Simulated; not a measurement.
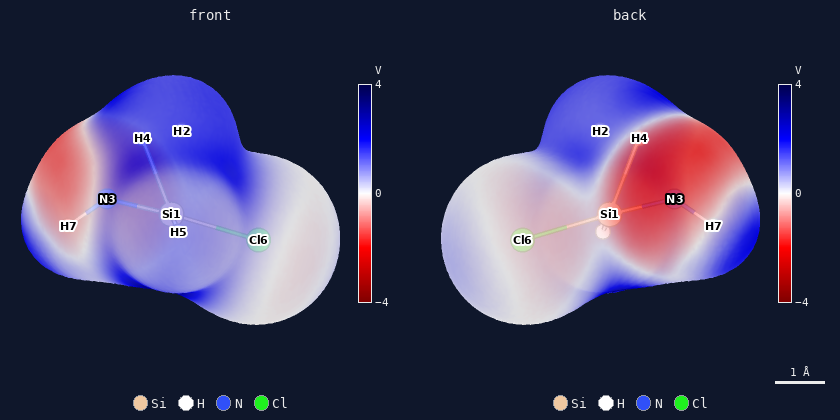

*ClH3NSi···H. The molecular electrostatic potential painted on the density surface at 0.004 e/bohr³, seen from the front and from behind; the colour scale runs from red (negative) to blue (positive).*

A transition-state structure; geometry: PBE0-D4/def2-TZVP.

Level of theory: RKS PBE0-D4/def2-TZVPP.

```xyz
7

Si   -0.4335   -0.2242    0.0378
H     0.4610    0.6108    1.2889
N     0.7279    0.2170   -0.9808
H     0.8461    0.7931    0.4959
H    -1.7483    0.4151    0.2809
Cl   -0.6329   -2.0842    0.8604
H     0.7797    0.2725   -1.9832
```

Describe the electrostatic potential map.

The most negative region (about −1.8 V) lies over N3, the most positive (about +3.4 V) over Si1. Cl6 shows a σ-hole: about +0.5 V at the tip opposite its bond, against about −0.1 V on its flanks. N3 is a likely acceptor of a hydrogen bond.

Cost: the PBE0-D4/def2-TZVPP run behind this (7 atoms in its input) took 1.9 s of wall time on 2 threads of Arm Neoverse V2. Launch command: `dft run in.yaml --threads 2 --pin off --events-out ev --progress --plain --max-ram 4352MiB`. The host was shared, and the program was a development build.
